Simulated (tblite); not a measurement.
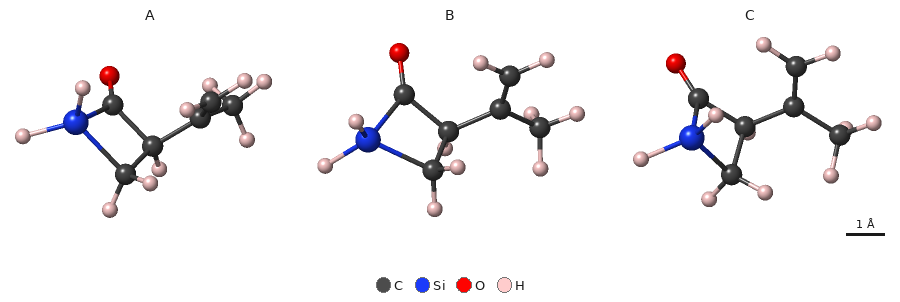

3 geometries from one relaxation of C6H10OSi, in shuffled order. Style: ball-and-stick. Shown at a tilt.

All numbers below come from tblite, GFN2-xTB geometry optimisation, gas phase. 

Order the frames from highest to lowest energy.

Answer. C, B, A. They are steps 0, 131, 199, at +0.503 eV, +0.053 eV relative to the last. The energy falls by 0.503 eV in 199 geometry steps. The atom that moves furthest after the best rigid fit is an H atom (2.12 Å). By element the largest moves are H 2.12 Å, O 1.22 Å, C 1.15 Å, Si 0.66 Å. Some distances before and after: C–Si 1.854 → 1.934 Å, C–C 1.493 → 1.534 Å, C–O 1.228 → 1.201 Å, C–C 1.519 → 1.543 Å. Among the angles between lasting bonds that change: C–C–C 116.2° → 105.1°, H–C–H 115.4° → 106.8°, C–C–C 108.8° → 117.1°. Among other motions, torsion angles change about C–C by about 85°.

Cost: the GFN2-xTB geometry optimisation behind this (18 atoms in its input) took 4.7 s of wall time on one thread of Intel Xeon at 2.5 GHz, with a peak memory of 0.18 GiB. The host was shared, so the time is rough.
